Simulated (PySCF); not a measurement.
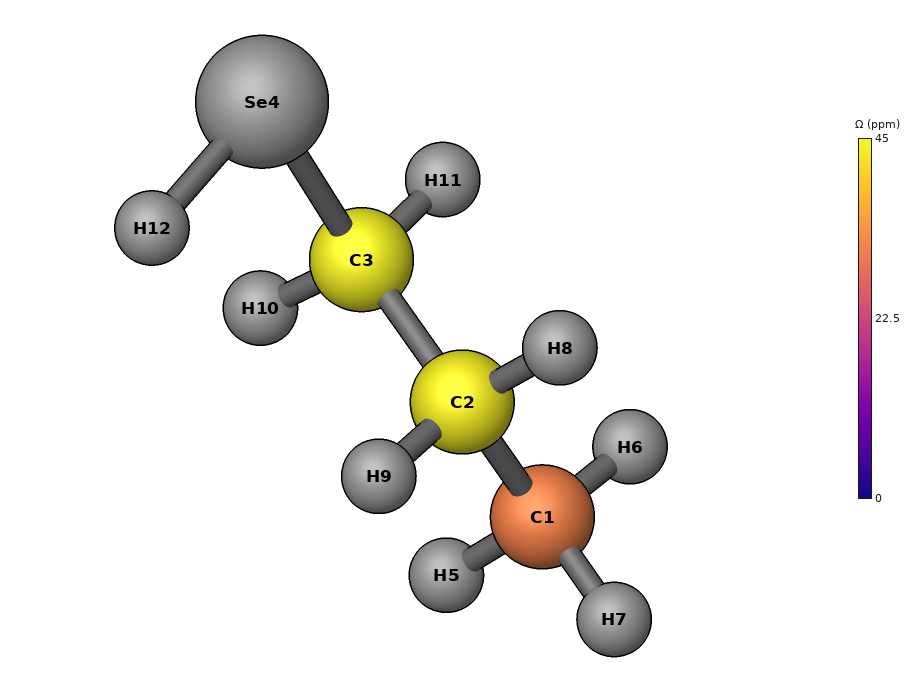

The C atoms are coloured by the span of their shielding tensor. The geometry was computed by an optimisation with PBE0-D3(BJ)/def2-SVP. No frequency run is at hand to confirm it as a minimum. Level of theory: GIAO PBE0/pcSseg-1 NMR shielding, non-relativistic, gas phase (PySCF 2.14.0). Principal shieldings σ11 ≤ σ22 ≤ σ33, span Ω = σ33 − σ11, skew κ = 3(σiso − σ22)/Ω.

Give the shielding tensors of the C atoms.

| atom | σ11 | σ22 | σ33 | σiso | Ω | κ |
| --- | --- | --- | --- | --- | --- | --- |
| C1 | 155.1 | 160.7 | 186.5 | 167.4 | 31.4 | 0.65 |
| C2 | 130.6 | 146.4 | 174.2 | 150.4 | 43.6 | 0.28 |
| C3 | 132.2 | 156.3 | 176.3 | 154.9 | 44.0 | −0.09 |

Shieldings and span in ppm.

Run time: the PBE0/pcSseg-1 NMR shielding run behind this (12 atoms in its input) took 10 s of wall time on one thread (processor not recorded).
